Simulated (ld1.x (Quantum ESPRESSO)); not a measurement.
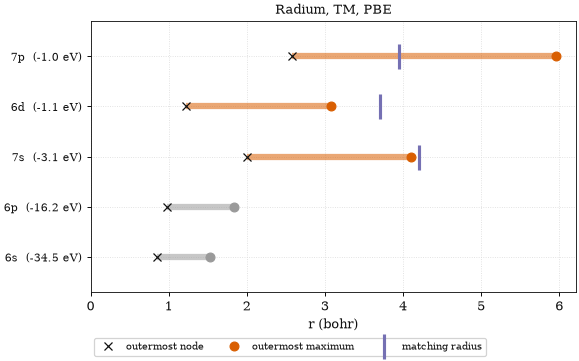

Fig. 1: Outer shells of the all-electron reference atom: each bar runs from the outermost node (or the nucleus) to the outermost maximum of u(r); the tick is the radius chosen for the pseudo-wave. Shells without a tick have no pseudo-wave of their own. Levels, nodes and maxima are from ld1.x, scalar-relativistic.

- Radii against the shells: 7s: 4.20 bohr, outside the maximum; 6d: 3.70 bohr, outside the maximum; 7p: 3.95 bohr, between node and maximum.

Pseudopotential generation: Ra (part 1 of 2)

System: radium (Ra, Z = 88), core [Rn], reference valence 6d1 7s1 7p0, valence charge 2.
Method: TM potential, PBE, scalar-relativistic, made with ld1.x (Quantum ESPRESSO) 7.5.

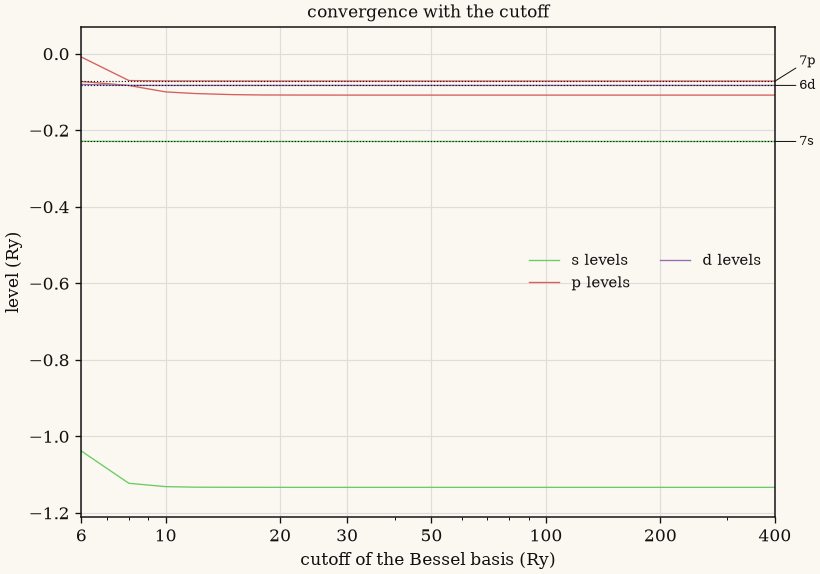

Fig. 2: The pseudo-atom Hamiltonian at the reference potential is diagonalised in spherical Bessel functions (20 bohr box) up to the cutoff. Curves: the lowest levels of each channel that holds a bound state. Dotted lines: the all-electron valence levels.

- Ghost states: below the valence levels: s at -15.4 eV, p at -1.47 eV. A ghost is a state of the pseudo-atom that lies below a valence level of its channel, or is bound in a channel without one, and matches no all-electron valence level; bound levels above the valence ones can be real empty states. In Ry: s -1.13, p -0.11.
- Onset of the ghost: the lowest s curve lies clearly below the lowest valence level of its channel already at the lowest cutoff, 6 Ry, and ends at -1.13 Ry.
- All-electron valence levels: 7s: -0.23 Ry; 7p: -0.07 Ry; 6d: -0.08 Ry.

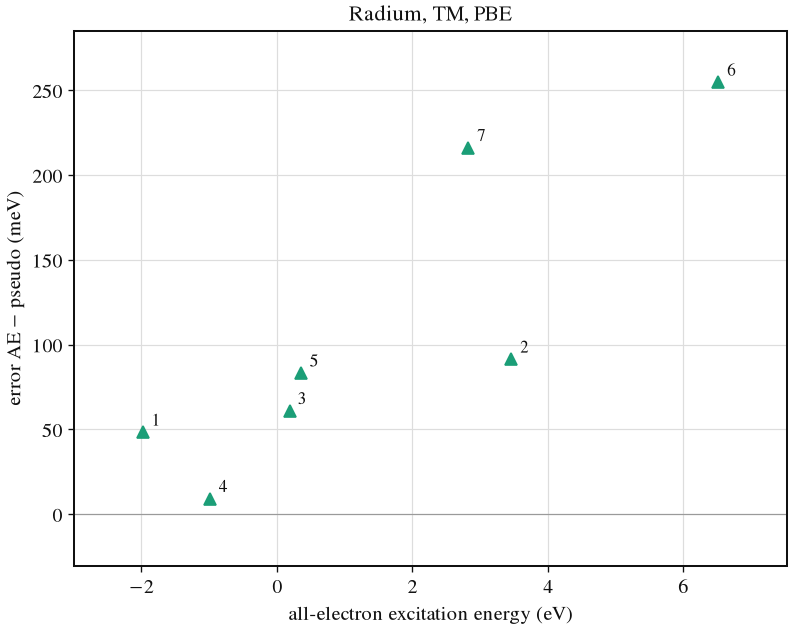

Fig. 3: Errors, all-electron minus pseudo, of the energies of valence configurations relative to the unpolarised reference 6d1 7s1 7p0. Points: 1 = 6d0 7s2 7p0; 2 = 6d0 7s1 7p0; 3 = 6d0 7s1.5 7p0; 4 = 6d0.5 7s1.5 7p0; 5 = 6d0 7s1 7p1; 6 = 6d0 7s0 7p1; 7 = 6d0 7s0 7p2.

- Worst configuration: 6d0 7s0 7p1 (charge +1): the error is +255 meV on an all-electron energy of +6.52 eV relative to the reference, or 3.9 %.
- Errors in meV: 6d0 7s2 7p0: +48; 6d0 7s1 7p0: +91; 6d0 7s1.5 7p0: +61; 6d0.5 7s1.5 7p0: +9.2; 6d0 7s1 7p1: +83; 6d0 7s0 7p1: +255; 6d0 7s0 7p2: +216.
- Configurations within 10 meV and within 50 meV: 1 and 2 of 7. The potential isn't sound: its ghost test gives ghost states below the valence levels: s at -15.4 eV, p at -1.47 eV.

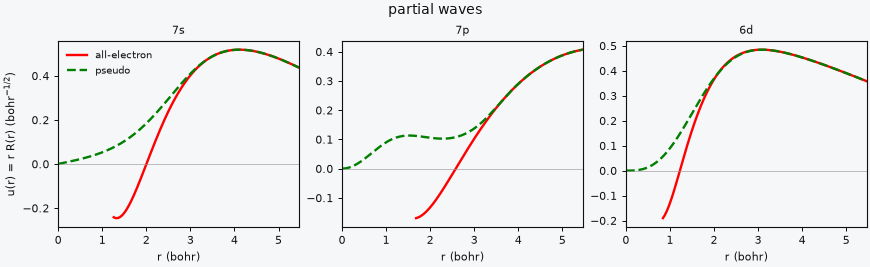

Fig. 4: Pseudo-waves (dashed) against the all-electron radial functions (solid). The innermost oscillations of some all-electron curves aren't drawn. Reference configuration 6d1 7s1 7p0.

- Matching radii: 7s at 4.20 bohr; 7p at 3.95 bohr; 6d at 3.70 bohr. The curves merge smoothly, so the plot gives these only roughly.
- Nodes of the pseudo-waves: 7s has no node; 7p has no node; 6d has no node.

These pictures come from the run below.

**Input file**
```
 &input
   title='Ra', zed=88., rel=1, dft='PBE', iswitch=3,
   config='[Rn] 6d1 7s1 7p0',
   nld=3, rlderiv=4.55, eminld=-2.0, emaxld=5.0, deld=0.02
 /
 &inputp
   pseudotype=2, tm=.true., lloc=-1, rcloc=3.35,
   nlcc=.false.,
   file_pseudopw='Ra.UPF', file_wfcaegen='ae.wfc', file_wfcncgen='nc.wfc', file_beta='beta', file_chi='chi'
 /
3
7S  1  0   1.00   0.00  4.20  4.20  0.0
7P  2  1   0.00   0.00  3.95  3.95  0.0
6D  3  2   1.00   0.00  3.70  3.70  0.0
 &test
   configts(1)='6d1 7s1 7p0'
 /
```

**Input of the test run**
```
 &input
   title='Ra', zed=88., rel=1, dft='PBE', iswitch=2,
   config='[Rn] 6d1 7s1 7p0'
 /
 &test
   file_pseudo='Ra.UPF', nconf=8,
   configts(1)='6d1 7s1 7p0',
   configts(2)='6d0 7s2 7p0',
   configts(3)='6d0 7s1 7p0',
   configts(4)='6d0 7s1.5 7p0',
   configts(5)='6d0.5 7s1.5 7p0',
   configts(6)='6d0 7s1 7p1',
   configts(7)='6d0 7s0 7p1',
   configts(8)='6d0 7s0 7p2'
 /
```

Command:
```bash
ld1.x < Ra.in > Ra.out
```

**Log**
```
     Program LD1 v.7.5
     --------------------------- All-electron run ----------------------------

     Ra
     scalar relativistic calculation

     atomic number is 88.00
     dft =PBE   lsd =0 sic =0 latt =0  beta=0.20 tr2=1.0E-14
     Exchange-correlation= PBE
                           (   1   4   3   4   0   0   0)
     mesh =1287 r(mesh) =  99.25211 a.u. xmin = -7.00 dx = 0.01250
     1 Ry =  13.60569312 eV, c = 137.03599908

     n l     nl                  e(Ry)          e(Ha)          e(eV)
     1 0     1S 1( 2.00)     -7661.7698     -3830.8849   -104243.6880
     2 0     2S 1( 2.00)     -1408.0121      -704.0060    -19156.9801
     2 1     2P 1( 6.00)     -1185.7386      -592.8693    -16132.7948
     3 0     3S 1( 2.00)      -349.2382      -174.6191     -4751.6275
     3 1     3P 1( 6.00)      -286.8269      -143.4135     -3902.4793
     4 0     4S 1( 2.00)       -85.6597       -42.8299     -1165.4598
     4 1     4P 1( 6.00)       -65.2495       -32.6248      -887.7647
     3 2     3D 1(10.00)      -229.1156      -114.5578     -3117.2765
     5 0     5S 1( 2.00)       -17.7873        -8.8936      -242.0085
     5 1     5P 1( 6.00)       -11.6990        -5.8495      -159.1733
     4 2     4D 1(10.00)       -43.5012       -21.7506      -591.8644
     6 0     6S 1( 2.00)        -2.5353        -1.2677       -34.4951
     5 2     5D 1(10.00)        -5.0527        -2.5263       -68.7448
     4 3     4F 1(14.00)       -19.9961        -9.9980      -272.0605
     6 1     6P 1( 6.00)        -1.1888        -0.5944       -16.1749
     6 2     6D 1( 1.00)        -0.0828        -0.0414        -1.1259
     7 0     7S 1( 1.00)        -0.2292        -0.1146        -3.1190
     7 1     7P 1( 0.00)        -0.0717        -0.0358        -0.9755

     final scf error:  5.9E-15 reached in  24 iterations

     Etot =  -49948.484125 Ry,  -24974.242063 Ha, -679583.746967 eV

     Ekin =   57794.418043 Ry,   28897.209021 Ha,  786333.116112 eV
     Encl = -125677.397304 Ry,  -62838.698652 Ha,-1709928.100217 eV
     Eh   =   18807.078199 Ry,    9403.539100 Ha,  255883.334519 eV
     Exc  =    -872.583063 Ry,    -436.291532 Ha,  -11872.097381 eV

     normalization and overlap integrals

     s(1S/1S) =  1.000000  <r> =   0.0145  <r2> =    0.0003  r(max) =   0.0087
     s(2S/2S) =  1.000000  <r> =   0.0612  <r2> =    0.0044  r(max) =   0.0516
     s(2P/2P) =  1.000000  <r> =   0.0564  <r2> =    0.0039  r(max) =   0.0438
     s(3S/3S) =  1.000000  <r> =   0.1578  <r2> =    0.0285  r(max) =   0.1455
     s(3P/3P) =  1.000000  <r> =   0.1611  <r2> =    0.0301  r(max) =   0.1474
     s(4S/4S) =  1.000000  <r> =   0.3438  <r2> =    0.1333  r(max) =   0.3239
     s(4P/4P) =  1.000000  <r> =   0.3687  <r2> =    0.1543  r(max) =   0.3448
     s(3D/3D) =  1.000000  <r> =   0.1463  <r2> =    0.0250  r(max) =   0.1207
     s(5S/5S) =  1.000000  <r> =   0.7314  <r2> =    0.5980  r(max) =   0.6857
     s(5P/5P) =  1.000000  <r> =   0.8255  <r2> =    0.7652  r(max) =   0.7673
     s(4D/4D) =  1.000000  <r> =   0.3842  <r2> =    0.1700  r(max) =   0.3491
     s(6S/6S) =  1.000000  <r> =   1.6759  <r2> =    3.1429  r(max) =   1.5260
     s(5D/5D) =  1.000000  <r> =   0.9956  <r2> =    1.1293  r(max) =   0.8804
     s(4F/4F) =  1.000000  <r> =   0.3877  <r2> =    0.1772  r(max) =   0.3081
     s(6P/6P) =  1.000000  <r> =   2.1028  <r2> =    4.9972  r(max) =   1.8407
     s(6D/6D) =  1.000000  <r> =   4.5278  <r2> =   25.3488  r(max) =   3.0730
     s(7S/7S) =  1.000000  <r> =   4.8281  <r2> =   26.4378  r(max) =   4.0966
     s(7P/7P) =  1.000000  <r> =   7.2597  <r2> =   60.4154  r(max) =   5.9606

     ------------------------ End of All-electron run ------------------------

     --------------------- Generating NC pseudopotential ---------------------

      Generating local potential from pseudized AE potential:
      Matching radius rcloc =   3.3500

      Local pseudo, rcloc= 3.312 Estimated cut-off energy=     2.27 Ry

      Wfc   7S  rcut= 4.148  Using Troullier-Martins method

      Wfc   7P  rcut= 3.946  Using Troullier-Martins method

      Wfc   6D  rcut= 3.661  Using Troullier-Martins method

     ------------------- End of pseudopotential generation -------------------

     --------------------------- All-electron run ----------------------------

     Ra
     scalar relativistic calculation

     atomic number is 88.00
     dft =PBE   lsd =0 sic =0 latt =0  beta=0.20 tr2=1.0E-14
     Exchange-correlation= PBE
                           (   1   4   3   4   0   0   0)
     mesh =1287 r(mesh) =  99.25211 a.u. xmin = -7.00 dx = 0.01250
     1 Ry =  13.60569312 eV, c = 137.03599908

     n l     nl                  e(Ry)          e(Ha)          e(eV)
     1 0     1S 1( 2.00)     -7661.7698     -3830.8849   -104243.6880
     2 0     2S 1( 2.00)     -1408.0121      -704.0060    -19156.9801
     2 1     2P 1( 6.00)     -1185.7386      -592.8693    -16132.7948
     3 0     3S 1( 2.00)      -349.2382      -174.6191     -4751.6275
     3 1     3P 1( 6.00)      -286.8269      -143.4135     -3902.4793
     4 0     4S 1( 2.00)       -85.6597       -42.8299     -1165.4598
     4 1     4P 1( 6.00)       -65.2495       -32.6248      -887.7647
     3 2     3D 1(10.00)      -229.1156      -114.5578     -3117.2765
     5 0     5S 1( 2.00)       -17.7873        -8.8936      -242.0085
     5 1     5P 1( 6.00)       -11.6990        -5.8495      -159.1733
     4 2     4D 1(10.00)       -43.5012       -21.7506      -591.8644
     6 0     6S 1( 2.00)        -2.5353        -1.2677       -34.4951
     5 2     5D 1(10.00)        -5.0527        -2.5263       -68.7448
     4 3     4F 1(14.00)       -19.9961        -9.9980      -272.0605
     6 1     6P 1( 6.00)        -1.1888        -0.5944       -16.1749
     6 2     6D 1( 1.00)        -0.0828        -0.0414        -1.1259
     7 0     7S 1( 1.00)        -0.2292        -0.1146        -3.1190
     7 1     7P 1( 0.00)        -0.0717        -0.0358        -0.9755

     final scf error:  5.9E-15 reached in  24 iterations

     Etot =  -49948.484125 Ry,  -24974.242063 Ha, -679583.746967 eV

     Ekin =   57794.418043 Ry,   28897.209021 Ha,  786333.116112 eV
     Encl = -125677.397304 Ry,  -62838.698652 Ha,-1709928.100217 eV
     Eh   =   18807.078199 Ry,    9403.539100 Ha,  255883.334519 eV
     Exc  =    -872.583063 Ry,    -436.291532 Ha,  -11872.097381 eV

     normalization and overlap integrals

     s(1S/1S) =  1.000000  <r> =   0.0145  <r2> =    0.0003  r(max) =   0.0087
     s(2S/2S) =  1.000000  <r> =   0.0612  <r2> =    0.0044  r(max) =   0.0516
     s(2P/2P) =  1.000000  <r> =   0.0564  <r2> =    0.0039  r(max) =   0.0438
     s(3S/3S) =  1.000000  <r> =   0.1578  <r2> =    0.0285  r(max) =   0.1455
     s(3P/3P) =  1.000000  <r> =   0.1611  <r2> =    0.0301  r(max) =   0.1474
     s(4S/4S) =  1.000000  <r> =   0.3438  <r2> =    0.1333  r(max) =   0.3239
     s(4P/4P) =  1.000000  <r> =   0.3687  <r2> =    0.1543  r(max) =   0.3448
     s(3D/3D) =  1.000000  <r> =   0.1463  <r2> =    0.0250  r(max) =   0.1207
     s(5S/5S) =  1.000000  <r> =   0.7314  <r2> =    0.5980  r(max) =   0.6857
     s(5P/5P) =  1.000000  <r> =   0.8255  <r2> =    0.7652  r(max) =   0.7673
     s(4D/4D) =  1.000000  <r> =   0.3842  <r2> =    0.1700  r(max) =   0.3491
     s(6S/6S) =  1.000000  <r> =   1.6759  <r2> =    3.1429  r(max) =   1.5260
     s(5D/5D) =  1.000000  <r> =   0.9956  <r2> =    1.1293  r(max) =   0.8804
     s(4F/4F) =  1.000000  <r> =   0.3877  <r2> =    0.1772  r(max) =   0.3081
     s(6P/6P) =  1.000000  <r> =   2.1028  <r2> =    4.9972  r(max) =   1.8407
     s(6D/6D) =  1.000000  <r> =   4.5278  <r2> =   25.3488  r(max) =   3.0730
     s(7S/7S) =  1.000000  <r> =   4.8281  <r2> =   26.4378  r(max) =   4.0966
     s(7P/7P) =  1.000000  <r> =   7.2597  <r2> =   60.4154  r(max) =   5.9606

     ------------------------ End of All-electron run ------------------------

     Computing logarithmic derivative in   4.55594
     Computing logarithmic derivative in   4.55594
     Computing the partial wave expansion
     R is outside the sphere for l=    0 j= 0.00
     R is outside the sphere for l=    1 j= 0.00
     R is outside the sphere for l=    2 j= 0.00

     ---------------------- Testing the pseudopotential ----------------------

     Ra
     scalar relativistic calculation

     atomic number is 88.00   valence charge is  2.00
     dft =PBE   lsd =0 sic =0 latt =0  beta=0.20 tr2=1.0E-14
     mesh =1287 r(mesh) =  99.25211 xmin = -7.00 dx = 0.01250

     n l     nl             e AE (Ry)        e PS (Ry)    De AE-PS (Ry)
     3 2     6D   1( 1.00)       -0.08275       -0.08275       -0.00000
     1 0     7S   1( 1.00)       -0.22924       -0.22924        0.00000
     2 1     7P   1( 0.00)       -0.07170       -0.07170       -0.00000

     eps = 6.3E-15  iter = 10

     Etot =  -49948.484125 Ry,  -24974.242063 Ha, -679583.746967 eV
     Etotps =    -0.954945 Ry,      -0.477473 Ha,     -12.992690 eV

     Ekin =       0.810547 Ry,       0.405273 Ha,      11.028048 eV
     Encl =      -2.282754 Ry,      -1.141377 Ha,     -31.058450 eV
     Ehrt =       0.773289 Ry,       0.386645 Ha,      10.521139 eV
     Ecxc =      -0.447128 Ry,      -0.223564 Ha,      -6.083493 eV
     Epseu=       0.191101 Ry,       0.095551 Ha,       2.600066 eV

     ---------------------- End of pseudopotential test ----------------------
```

**Output of the test run (extracts)**
```
     ---------------------- Testing the pseudopotential ----------------------

     Ra
     scalar relativistic calculation

     atomic number is 88.00   valence charge is  2.00
     dft =PBE   lsd =0 sic =0 latt =0  beta=0.20 tr2=1.0E-14
     mesh =1287 r(mesh) =  99.25211 xmin = -7.00 dx = 0.01250

     n l     nl             e AE (Ry)        e PS (Ry)    De AE-PS (Ry)
     3 2     6D   1( 1.00)       -0.08275       -0.08275       -0.00000
     1 0     7S   1( 1.00)       -0.22924       -0.22924        0.00000
     2 1     7P   1( 0.00)       -0.07170       -0.07170       -0.00000

     eps = 1.5E-16  iter =  6

     Etot =  -49948.484125 Ry,  -24974.242063 Ha, -679583.746967 eV
     Etotps =    -0.954945 Ry,      -0.477473 Ha,     -12.992691 eV

     Ekin =       0.810547 Ry,       0.405273 Ha,      11.028048 eV
     Encl =      -2.282754 Ry,      -1.141377 Ha,     -31.058450 eV
     Ehrt =       0.773289 Ry,       0.386645 Ha,      10.521139 eV
     Ecxc =      -0.447128 Ry,      -0.223564 Ha,      -6.083493 eV
     Epseu=       0.191101 Ry,       0.095551 Ha,       2.600066 eV

     ---------------------- End of pseudopotential test ----------------------

     ---------------------- Testing the pseudopotential ----------------------

     Ra
     scalar relativistic calculation

     atomic number is 88.00   valence charge is  2.00
     dft =PBE   lsd =0 sic =0 latt =0  beta=0.20 tr2=1.0E-14
     mesh =1287 r(mesh) =  99.25211 xmin = -7.00 dx = 0.01250

     n l     nl             e AE (Ry)        e PS (Ry)    De AE-PS (Ry)
     3 2     6D   1( 0.00)       -0.09640       -0.08485       -0.01155  !
     1 0     7S   1( 2.00)       -0.24118       -0.23967       -0.00150
     2 1     7P   1( 0.00)       -0.07414       -0.07414        0.00000

     eps = 8.0E-15  iter = 31

     Etot =  -49948.629694 Ry,  -24974.314847 Ha, -679585.727525 eV
     Etotps =    -1.104065 Ry,      -0.552032 Ha,     -15.021568 eV
     dEtot_ae =      -0.145568 Ry
     dEtot_ps =      -0.149120 Ry,   Delta E=       0.003551 Ry

     Ekin =       0.258280 Ry,       0.129140 Ha,       3.514079 eV
     Encl =      -2.025104 Ry,      -1.012552 Ha,     -27.552945 eV
     Ehrt =       0.754806 Ry,       0.377403 Ha,      10.269653 eV
     Ecxc =      -0.448781 Ry,      -0.224390 Ha,      -6.105976 eV
     Epseu=       0.356735 Ry,       0.178367 Ha,       4.853620 eV

     ---------------------- End of pseudopotential test ----------------------

     ---------------------- Testing the pseudopotential ----------------------

     Ra
     scalar relativistic calculation

     atomic number is 88.00   valence charge is  2.00
     dft =PBE   lsd =0 sic =0 latt =0  beta=0.20 tr2=1.0E-14
     mesh =1287 r(mesh) =  99.25211 xmin = -7.00 dx = 0.01250

     n l     nl             e AE (Ry)        e PS (Ry)    De AE-PS (Ry)
     3 2     6D   1( 0.00)       -0.44988       -0.42240       -0.02748  !
     1 0     7S   1( 1.00)       -0.56642       -0.55884       -0.00758  !
     2 1     7P   1( 0.00)       -0.34223       -0.33590       -0.00632  !

     eps = 6.2E-15  iter = 17

     Etot =  -49948.229465 Ry,  -24974.114732 Ha, -679580.282135 eV
     Etotps =    -0.707001 Ry,      -0.353501 Ha,      -9.619241 eV
     dEtot_ae =       0.254660 Ry
     dEtot_ps =       0.247944 Ry,   Delta E=       0.006716 Ry

     Ekin =       0.163702 Ry,       0.081851 Ha,       2.227275 eV
     Encl =      -1.105172 Ry,      -0.552586 Ha,     -15.036631 eV
     Ehrt =       0.205933 Ry,       0.102967 Ha,       2.801862 eV
     Ecxc =      -0.201167 Ry,      -0.100584 Ha,      -2.737022 eV
     Epseu=       0.229704 Ry,       0.114852 Ha,       3.125276 eV

     ---------------------- End of pseudopotential test ----------------------

     ---------------------- Testing the pseudopotential ----------------------

     Ra
     scalar relativistic calculation

     atomic number is 88.00   valence charge is  2.00
     dft =PBE   lsd =0 sic =0 latt =0  beta=0.20 tr2=1.0E-14
     mesh =1287 r(mesh) =  99.25211 xmin = -7.00 dx = 0.01250

     n l     nl             e AE (Ry)        e PS (Ry)    De AE-PS (Ry)
     3 2     6D   1( 0.00)       -0.26505       -0.24828       -0.01677  !
     1 0     7S   1( 1.50)       -0.39858       -0.39594       -0.00264
     2 1     7P   1( 0.00)       -0.20243       -0.20092       -0.00152

     eps = 1.5E-15  iter = 21

     Etot =  -49948.470269 Ry,  -24974.235134 Ha, -679583.558436 eV
     Etotps =    -0.945571 Ry,      -0.472786 Ha,     -12.865154 eV
     dEtot_ae =       0.013857 Ry
     dEtot_ps =       0.009374 Ry,   Delta E=       0.004483 Ry

     Ekin =       0.219880 Ry,       0.109940 Ha,       2.991625 eV
     Encl =      -1.593527 Ry,      -0.796763 Ha,     -21.681033 eV
     Ehrt =       0.445570 Ry,       0.222785 Ha,       6.062288 eV
     Ecxc =      -0.325475 Ry,      -0.162738 Ha,      -4.428315 eV
     Epseu=       0.307980 Ry,       0.153990 Ha,       4.190282 eV

     ---------------------- End of pseudopotential test ----------------------
```

(Continued in part 2.) Outcome of the run: generated, with a ghost state.

The calculation behind this took 2.6 s of wall time on one thread (processor not recorded).
